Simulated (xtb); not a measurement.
**AlGeSiH6F: GFN1-xTB**

Aim: the vertical ionisation energy of AlGeSiH6F at GFN1-xTB, from 2 runs. 

The calculation is run with xtb 6.7.1.

### Step 1. The molecule

The species is AlGeSiH6F (10 atoms), meant as a singlet with charge 0. The shape was relaxed beforehand at GFN2-xTB.

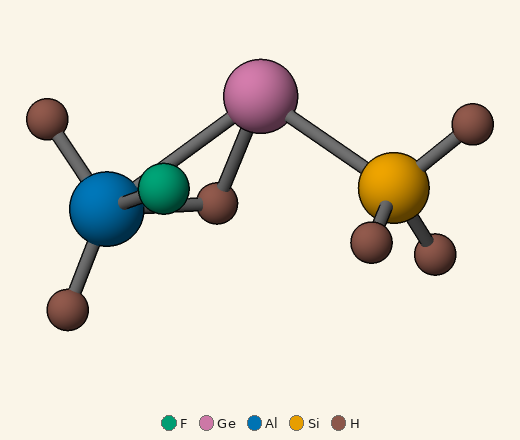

Viewed from a chosen angle; fluorine teal, germanium pink, aluminium blue, silicon amber, hydrogen brown.

### Step 2. Energy and one-electron properties at GFN1-xTB

Contents of .CHRG:

```
0
```

Contents of .UHF:

```
0
```

Contents of input.inp:

```
$cube
   step=0.5
$write
   density=true
$end
```

Contents of start.xyz:

```xyz
10
start
F     -0.84916700     1.15655500    -0.77372700
Ge    -0.11733900     0.43849300     1.35079100
Al     0.72607400     1.84384300    -0.78588600
Si    -0.68123600    -1.82004700     0.62287600
H      1.38637600     0.46965300     0.17584400
H      1.39103000     1.81709800    -2.16726100
H      0.70838300     3.11513300     0.11931800
H     -1.51607800    -1.86687300    -0.58548100
H      0.48721100    -2.68319800     0.37511700
H     -1.45225500    -2.52185800     1.67130900
```

Run with:

```sh
$ xtb start.xyz --gfn1 --input input.inp > xtb.out
```

Output:

```text
* xtb version 6.7.1
[...]
[WARNING] Please study the warnings concerning your input carefully
-1- prog_main_parseArguments: The use of '--gfn1' is discouraged, please use '--gfn 1' next time
########################################################################
[...]
          :  # basis functions                  46          :
[...]
          :  # electrons                        24          :
[...]
          :  Hamiltonian                  GFN1-xTB          :
[...]
          :  net charge                          0          :
          :  unpaired electrons                  0          :
[...]
   *** convergence criteria satisfied after 11 iterations ***
[...]
         ::                     SUMMARY                     ::
         :::::::::::::::::::::::::::::::::::::::::::::::::::::
         :: total energy             -13.214103922741 Eh    ::
         :: gradient norm              0.032651743622 Eh/a0 ::
         :: HOMO-LUMO gap              1.829274178687 eV    ::
         ::.................................................::
         :: SCC energy               -13.255701270917 Eh    ::
         :: -> electrostatic           0.038730566786 Eh    ::
         :: repulsion energy           0.045001711101 Eh    ::
         :: dispersion energy         -0.003404362924 Eh    ::
         :: halogen bond corr.         0.000000000000 Eh    ::
         :: add. restraining           0.000000000000 Eh    ::
         :: total charge               0.000000000000 e     ::
         :::::::::::::::::::::::::::::::::::::::::::::::::::::
[...]
        12        2.0000           -0.3835911             -10.4380 (HOMO)
        13                         -0.3163665              -8.6088 (LUMO)
[...]
     #   Z sym  total        # sym  WBO       # sym  WBO       # sym  WBO
 ---------------------------------------------------------------------------
     1   9      1.138 --     3      0.786     2      0.269
     2  32      2.620 --     4      1.081     5      0.542     3      0.424
                             1      0.269
     3  13      3.335 --     6      0.867     7      0.824     1      0.786
                             2      0.424     5      0.382
     4  14      3.907 --     2      1.081    10      0.901     9      0.896
                             8      0.892
     5   1      0.998 --     2      0.542     3      0.382
     6   1      0.990 --     3      0.867
     7   1      0.982 --     3      0.824
     8   1      0.994 --     4      0.892
     9   1      0.992 --     4      0.896
    10   1      0.985 --     4      0.901
[...]
          | TOTAL ENERGY              -13.214103922741 Eh   |
          | GRADIENT NORM               0.032651743622 Eh/α |
          | HOMO-LUMO GAP               1.829274178687 eV   |
           -------------------------------------------------
[...]
```

Standard error:

```text
normal termination of xtb
```

It took 0.76 s on 1 thread of Arm Neoverse N1, shared host.

Atomic charges (e):

| atom | Mulliken |
| --- | --- |
| F1 | -0.365 |
| Ge2 | +0.335 |
| Al3 | +0.376 |
| Si4 | +0.184 |
| H5 | -0.092 |
| H6 | -0.104 |
| H7 | -0.137 |
| H8 | -0.049 |
| H9 | -0.069 |
| H10 | -0.079 |

### Step 3. The doublet cation

Contents of xcontrol:

```
$cube
   step=0.4
$write
   density=true
   spin density=true
$end
```

Contents of input.xyz:

```xyz
10

F     -0.84917     1.15656    -0.77373
Ge    -0.11734     0.43849     1.35079
Al     0.72607     1.84384    -0.78589
Si    -0.68124    -1.82005     0.62288
H      1.38638     0.46965     0.17584
H      1.39103     1.81710    -2.16726
H      0.70838     3.11513     0.11932
H     -1.51608    -1.86687    -0.58548
H      0.48721    -2.68320     0.37512
H     -1.45226    -2.52186     1.67131
```

Run with:

```sh
$ xtb --input xcontrol --gfn 1 --sp --chrg 1 -u 1 -- input.xyz > run.log
```

Output:

```text
* xtb version 6.7.1
[...]
          :  # basis functions                  46          :
[...]
          :  # electrons                        23          :
[...]
          :  Hamiltonian                  GFN1-xTB          :
[...]
          :  net charge                          1          :
          :  unpaired electrons                  1          :
[...]
   *** convergence criteria satisfied after 12 iterations ***
[...]
         ::                     SUMMARY                     ::
         :::::::::::::::::::::::::::::::::::::::::::::::::::::
         :: total energy             -12.745540027256 Eh    ::
         :: gradient norm              0.040841906499 Eh/a0 ::
         :: HOMO-LUMO gap              1.646150880632 eV    ::
         ::.................................................::
         :: SCC energy               -12.787137450647 Eh    ::
         :: -> electrostatic           0.112564395320 Eh    ::
         :: repulsion energy           0.045001789569 Eh    ::
         :: dispersion energy         -0.003404366178 Eh    ::
         :: halogen bond corr.         0.000000000000 Eh    ::
         :: add. restraining           0.000000000000 Eh    ::
         :: total charge               1.000000000000 e     ::
         :::::::::::::::::::::::::::::::::::::::::::::::::::::
[...]
        12        1.0000           -0.5549802             -15.1018 (HOMO)
        13                         -0.4944852             -13.4556 (LUMO)
[...]
     #   Z sym  total        # sym  WBO       # sym  WBO       # sym  WBO
 ---------------------------------------------------------------------------
     1   9      1.158 --     3      0.749     2      0.316
     2  32      2.590 --     4      0.830     5      0.580     3      0.417
                             1      0.316     7      0.133
     3  13      3.145 --     6      0.833     7      0.763     1      0.749
                             2      0.417     5      0.336
     4  14      3.586 --    10      0.864     9      0.860     8      0.859
                             2      0.830
     5   1      1.001 --     2      0.580     3      0.336
     6   1      0.996 --     3      0.833
     7   1      0.989 --     3      0.763     2      0.133
     8   1      0.993 --     4      0.859
     9   1      0.993 --     4      0.860
    10   1      0.988 --     4      0.864
[...]
          | TOTAL ENERGY              -12.745540027256 Eh   |
          | GRADIENT NORM               0.040841906499 Eh/α |
          | HOMO-LUMO GAP               1.646150880632 eV   |
           -------------------------------------------------
[...]
```

Standard error:

```text
normal termination of xtb
```

It took 1.7 s on 1 thread of Arm Neoverse N1, shared host.

Atomic charges (e):

| atom | Mulliken |
| --- | --- |
| F1 | -0.355 |
| Ge2 | +0.621 |
| Al3 | +0.502 |
| Si4 | +0.442 |
| H5 | -0.069 |
| H6 | -0.040 |
| H7 | -0.074 |
| H8 | +0.003 |
| H9 | -0.013 |
| H10 | -0.019 |

### Step 4. Outcome

Level: GFN1-xTB.

```
                                          quantity         value
                   singlet AlGeSiH6F: total energy  -13.21410 Eh
                  singlet AlGeSiH6F: dipole moment        2.77 D
                    singlet AlGeSiH6F: HOMO energy     -10.44 eV
                    singlet AlGeSiH6F: LUMO energy      -8.61 eV
                  singlet AlGeSiH6F: HOMO–LUMO gap       1.83 eV
              singlet AlGeSiH6F: dispersion energy  -8.94 kJ/mol
                      doublet cation: total energy  -12.74554 Eh
       doublet cation: HOMO energy (partly filled)     -15.10 eV
                       doublet cation: LUMO energy     -13.46 eV
                 doublet cation: dispersion energy  -8.94 kJ/mol
vertical ionisation energy (to the doublet cation)     12.750 eV
```

**Reading.** The vertical ionisation energy comes to 12.75 eV (1230 kJ/mol). xTB total energies overstate such differences by several eV unless an empirical shift is taken off; none is applied here.
